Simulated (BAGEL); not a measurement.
# [C2H5Si2]− (SMILES [SiH2-]C#C[SiH3]): HF/3-21G (density fitting with qzvpp-jkfit)

Aim: the vertical ionisation energy of [C2H5Si2]− at HF/3-21G (density fitting with qzvpp-jkfit), from 2 runs. 

The calculation is run with BAGEL 1.2.2.

**1. Starting point**

The species is [C2H5Si2]− (9 atoms), meant as a singlet with charge -1. SMILES: `[SiH2-]C#C[SiH3]`. The shape is that of a GFN2-xTB optimisation.

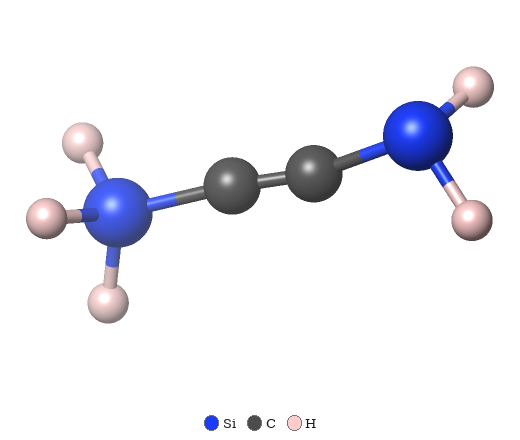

The structure, seen from a chosen angle (silicon blue, carbon dark grey, hydrogen pink).

**2. A single-point energy at HF/3-21G (density fitting with qzvpp-jkfit)**

Contents of hf.json:

```json
{ "bagel": [

{
  "title": "molecule",
  "basis": "3-21g",
  "df_basis": "qzvpp-jkfit",
  "angstrom": true,
  "geometry": [
    { "atom": "Si", "xyz": [      -0.026020,       2.456620,      -1.266290 ] },
    { "atom": "C", "xyz": [      -0.154570,       0.848280,      -0.434420 ] },
    { "atom": "C", "xyz": [       0.144260,      -0.210860,       0.121250 ] },
    { "atom": "Si", "xyz": [       0.362080,      -1.804040,       0.934380 ] },
    { "atom": "H", "xyz": [      -0.789330,       2.324150,      -2.533730 ] },
    { "atom": "H", "xyz": [      -0.838990,       3.406310,      -0.463860 ] },
    { "atom": "H", "xyz": [      -0.703870,      -2.814380,       0.648480 ] },
    { "atom": "H", "xyz": [       1.617820,      -2.533610,       0.579730 ] },
    { "atom": "H", "xyz": [       0.388620,      -1.672480,       2.414470 ] }
  ]
},

{
  "title": "hf",
  "charge": -1
},

{
  "title": "print",
  "file": "orbitals.molden",
  "orbitals": true
}

]}
```

The run is started by

```
$ BAGEL_NUM_THREADS=1 BAGEL hf.json > hf.out
```

The log of the run:

```text
* using 1 threads per process

  ===============================================================
  ===============================================================

  *** Geometry ***

  { "atom" : "Si", "xyz" : [     -0.049171,      4.642339,     -2.392941 ] },
  { "atom" : "C", "xyz" : [     -0.292095,      1.603017,     -0.820935 ] },
  { "atom" : "C", "xyz" : [      0.272612,     -0.398468,      0.229129 ] },
  { "atom" : "Si", "xyz" : [      0.684232,     -3.409142,      1.765722 ] },
  { "atom" : "H", "xyz" : [     -1.491618,      4.392007,     -4.788056 ] },
  { "atom" : "H", "xyz" : [     -1.585461,      6.436993,     -0.876568 ] },
  { "atom" : "H", "xyz" : [     -1.330122,     -5.318407,      1.225450 ] },
  { "atom" : "H", "xyz" : [      3.057237,     -4.787829,      1.095531 ] },
  { "atom" : "H", "xyz" : [      0.734385,     -3.160529,      4.562687 ] },

  Number of auxiliary basis functions:      496

  Since a DF basis is specified, we compute 2- and 3-index integrals:
    o Being stored without compression. Storage requirement is 0.012 GB

  Number of basis functions:       54
  Number of electrons      :       45

    * METHOD: MOLECULE                             0.19

  *** RHF ***

  === Nuclear Repulsion ===
   158.5043060765

      * DIIS with orbital gradients will be used.

  === RHF iteration (3-21g) ===
      0       -652.83890122          0.01530560           0.05
      1       -652.91757986          0.00655071           0.05
      2       -652.93209874          0.00168150           0.05
      3       -652.93343798          0.00076231           0.05
      4       -652.93360773          0.00016755           0.05
      5       -652.93363075          0.00004119           0.05
      6       -652.93363245          0.00001046           0.05
      7       -652.93363254          0.00000254           0.05
      8       -652.93363255          0.00000078           0.05
      9       -652.93363255          0.00000023           0.05
     10       -652.93363255          0.00000011           0.05
     11       -652.93363255          0.00000006           0.05
     12       -652.93363255          0.00000003           0.05
     13       -652.93363255          0.00000001           0.05
     14       -652.93363255          0.00000000           0.05
    * SCF iteration converged.

    * Permanent dipole moment:
           (    0.162574,     2.461008,    -1.264957) a.u.

    * METHOD: HF                                   0.85

    * METHOD: PRINT                                0.01

  ===============================================================
```

It took 1.2 s on 1 thread of Arm Neoverse V2, shared host.

**3. Doublet neutral C2H5Si2**

Contents of input.json:

```json
{ "bagel": [

{
  "title": "molecule",
  "basis": "3-21g",
  "df_basis": "qzvpp-jkfit",
  "angstrom": true,
  "geometry": [
    { "atom": "Si", "xyz": [      -0.026020,       2.456620,      -1.266290 ] },
    { "atom": "C", "xyz": [      -0.154570,       0.848280,      -0.434420 ] },
    { "atom": "C", "xyz": [       0.144260,      -0.210860,       0.121250 ] },
    { "atom": "Si", "xyz": [       0.362080,      -1.804040,       0.934380 ] },
    { "atom": "H", "xyz": [      -0.789330,       2.324150,      -2.533730 ] },
    { "atom": "H", "xyz": [      -0.838990,       3.406310,      -0.463860 ] },
    { "atom": "H", "xyz": [      -0.703870,      -2.814380,       0.648480 ] },
    { "atom": "H", "xyz": [       1.617820,      -2.533610,       0.579730 ] },
    { "atom": "H", "xyz": [       0.388620,      -1.672480,       2.414470 ] }
  ]
},

{
  "title": "uhf",
  "nopen": 1
},

{
  "title": "print",
  "file": "orbitals.molden",
  "orbitals": true
}

]}
```

The run is started by

```
$ BAGEL_NUM_THREADS=1 BAGEL input.json > input.out
```

The log of the run:

```text
* using 1 threads per process

  ===============================================================
  ===============================================================

  *** Geometry ***

  { "atom" : "Si", "xyz" : [     -0.049171,      4.642339,     -2.392941 ] },
  { "atom" : "C", "xyz" : [     -0.292095,      1.603017,     -0.820935 ] },
  { "atom" : "C", "xyz" : [      0.272612,     -0.398468,      0.229129 ] },
  { "atom" : "Si", "xyz" : [      0.684232,     -3.409142,      1.765722 ] },
  { "atom" : "H", "xyz" : [     -1.491618,      4.392007,     -4.788056 ] },
  { "atom" : "H", "xyz" : [     -1.585461,      6.436993,     -0.876568 ] },
  { "atom" : "H", "xyz" : [     -1.330122,     -5.318407,      1.225450 ] },
  { "atom" : "H", "xyz" : [      3.057237,     -4.787829,      1.095531 ] },
  { "atom" : "H", "xyz" : [      0.734385,     -3.160529,      4.562687 ] },

  Number of auxiliary basis functions:      496

  Since a DF basis is specified, we compute 2- and 3-index integrals:
    o Being stored without compression. Storage requirement is 0.012 GB

  Number of basis functions:       54
  Number of electrons      :       45

    * METHOD: MOLECULE                             0.18

  *** Open-shell HF ***

  === Nuclear Repulsion ===
   158.5043060765

      * DIIS with orbital gradients will be used.

  === UHF iteration (3-21g) ===
      0       -652.82352949          0.02615327           0.10
      1       -652.89901588          0.01008203           0.09
      2       -652.91024984          0.00386347           0.09
      3       -652.91224457          0.00106160           0.09
      4       -652.91293664          0.00057419           0.09
      5       -652.91313271          0.00016609           0.09
      6       -652.91343597          0.00011681           0.09
      7       -652.91360215          0.00011029           0.09
      8       -652.91433200          0.00008094           0.09
      9       -652.91507778          0.00004547           0.09
     10       -652.91521363          0.00003300           0.09
     11       -652.91546311          0.00002637           0.09
     12       -652.91552993          0.00001936           0.09
     13       -652.91563160          0.00001215           0.09
     14       -652.91565803          0.00000855           0.09
     15       -652.91566572          0.00000609           0.09
     16       -652.91566687          0.00000284           0.09
     17       -652.91566688          0.00000115           0.09
     18       -652.91566707          0.00000063           0.09
     19       -652.91566712          0.00000040           0.09
     20       -652.91566714          0.00000029           0.09
     21       -652.91566714          0.00000019           0.09
     22       -652.91566715          0.00000013           0.09
     23       -652.91566715          0.00000007           0.09
     24       -652.91566715          0.00000004           0.09
     25       -652.91566715          0.00000002           0.09
     26       -652.91566715          0.00000002           0.09
     27       -652.91566715          0.00000001           0.09
     28       -652.91566715          0.00000001           0.09
     29       -652.91566715          0.00000001           0.09
     30       -652.91566715          0.00000001           0.09
    * SCF iteration converged.

    * S^2 (UHF) is 0.9878

    * Permanent dipole moment:
           (   -0.350984,    -0.320805,     0.175849) a.u.

    * METHOD: UHF                                  2.98

    * METHOD: PRINT                                0.01

  ===============================================================
```

Run time: 3.6 s. Hardware: 1 thread of Arm Neoverse V2, shared host.

**4. Summary of results**

At HF/3-21G (density fitting with qzvpp-jkfit):

```
                                                                 quantity          value
                                         singlet [C2H5Si2]−: total energy  -652.93363 Eh
                                          singlet [C2H5Si2]−: HOMO energy       -1.49 eV
                                          singlet [C2H5Si2]−: LUMO energy        7.76 eV
singlet [C2H5Si2]−: HOMO–LUMO gap (to an unbound level, set by the basis)        9.25 eV
                                    doublet neutral C2H5Si2: total energy  -652.91567 Eh
                                   doublet neutral C2H5Si2: dipole moment         1.29 D
                                            doublet neutral C2H5Si2: ⟨S²⟩          0.988
                      vertical detachment energy (to the doublet neutral)       0.489 eV
```

**Reading.** Removing an electron at fixed nuclei costs 0.49 eV (47.2 kJ/mol). −ε(HOMO) before ionisation, 1.49 eV, is 1.00 eV above this ionisation energy. ⟨S²⟩ (doublet neutral C2H5Si2) is 0.99 where a pure doublet has 0.75: the reference is spin-contaminated.
